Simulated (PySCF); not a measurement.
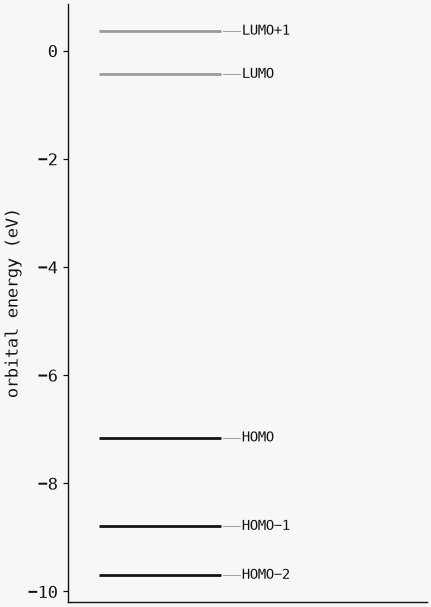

Kohn-Sham orbital energies near the frontier, PBE0/def2-SVPD with PySCF, at a GFN2-xTB geometry (no frequency check), isolated molecule; empty levels in grey, levels within 0.03 eV side by side.

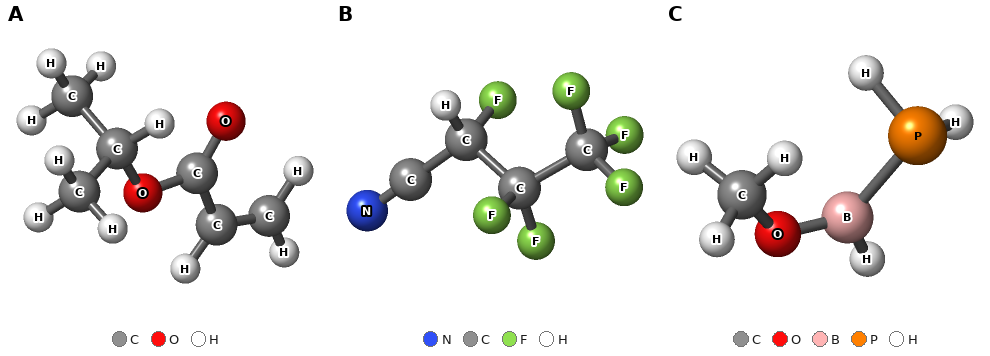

### Which molecule has this level scheme? Choose among the lettered structures.

Structure C, CH₆BOP, SMILES COBP. HOMO −7.16 eV, LUMO −0.44 eV, separation 6.72 eV.

Known limits of this run: the tight-binding geometry is rougher than a DFT one and adds to the error; one conformer of a flexible molecule; empty levels above zero depend strongly on the basis.

Cost: 3 timed runs behind this (TDDFT PBE0/def2-SVPD; inputs of 10 to 18 atoms) needed 7.2 to 59 s of wall time each, on one thread of Arm Neoverse V1 or Intel Xeon 6975P-C. The hosts were shared with other jobs.
